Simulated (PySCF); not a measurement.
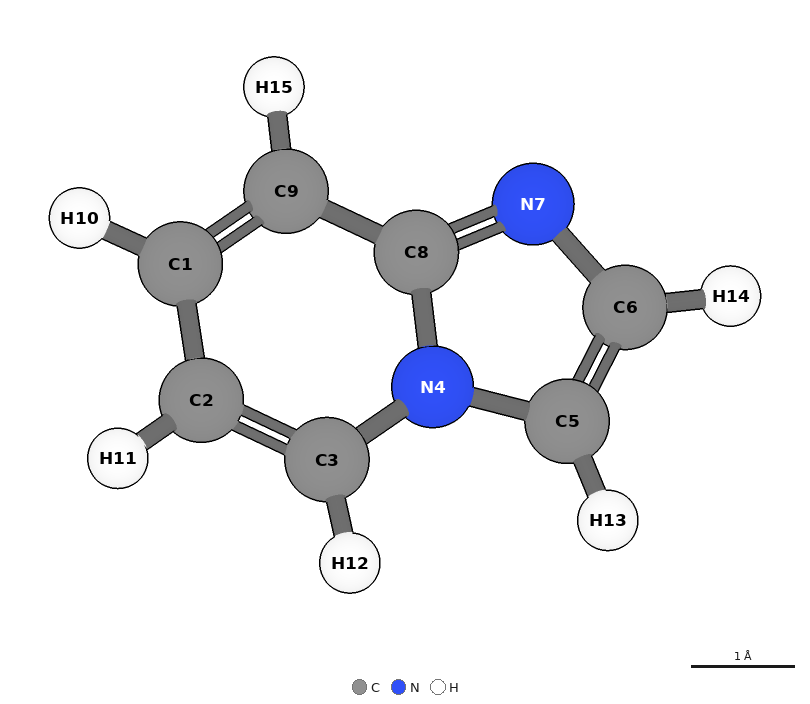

Orthographic view with a scale bar. The computed structure is the end point of a PBE0-D3(BJ)/def2-TZVP optimisation. No frequency run is at hand to confirm it as a minimum.

Give an XYZ file in the frame of the picture: x to the right, y up, z towards the viewer, origin at the mean of the atomic positions.

```xyz
15
C7H6N2
C   -1.96   0.69   0.26
C   -1.76  -0.63   0.71
C   -0.53  -1.21   0.61
N    0.49  -0.50   0.06
C    1.80  -0.84  -0.16
C    2.37   0.27  -0.74
N    1.47   1.28  -0.88
C    0.34   0.81  -0.40
C   -0.93   1.40  -0.29
H   -2.94   1.14   0.35
H   -2.57  -1.20   1.14
H   -0.31  -2.22   0.94
H    2.20  -1.80   0.11
H    3.39   0.38  -1.05
H   -1.05   2.42  -0.65
```

Timing: the PBE0-D3(BJ)/def2-TZVP geometry optimisation behind this (15 atoms in its input) took 2.5 min on 2 threads of AMD EPYC 9R45, with a peak memory of 2 GiB. The host was shared with other jobs, which can slow a run.
